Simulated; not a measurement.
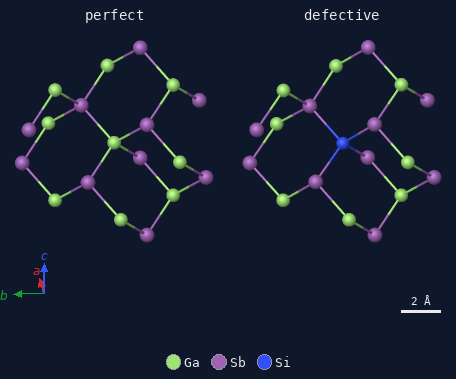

Left: perfect GaSb. Right: the same region with one point defect, after relaxing the atoms in a supercell of 64 sites. The picture is a ball-and-stick view of the atoms within 6.0 Å of one point, in a slice 5.0 Å thick across the line of sight, seen from a free direction.

Theory: DFT, PBEsol, PAW, plane waves. (plane-wave cutoff 420 eV; k-point mesh 1 × 1 × 1; mesh shifted by (0.25, 0.25, 0.25); no spin polarisation) Fermi-Dirac smearing of 0.01 eV. A uniform background neutralises the charged cell. The axes drawn are those of the host's conventional cell.

> What kind of defect was made?

A gallium atom is replaced by silicon.

The charge state of the cell is −1.

> What does the relaxation do around it?

In the host the Ga atom has 4 Sb at 2.65 Å; the Si atom ends with 4 Sb at 2.62 to 2.64 Å. Of the host's atoms, an antimony atom moves furthest from its site, by 0.05 Å.

Limits of the set-up: the cell is charged, on a uniform background, and energies carry no finite-size correction.

The PBEsol relaxation behind this (64 atoms in its input) took 8.3 s of wall time on one NVIDIA GB300 GPU, with 8 threads of Arm Neoverse V2. Launch command: `dft run in.yaml --threads 8 --pin off --max-ram 118750MiB --runs-dir r --events-out ev --progress --plain --backend cuda --devices 0,`. The machine was shared, and the program was a development build.
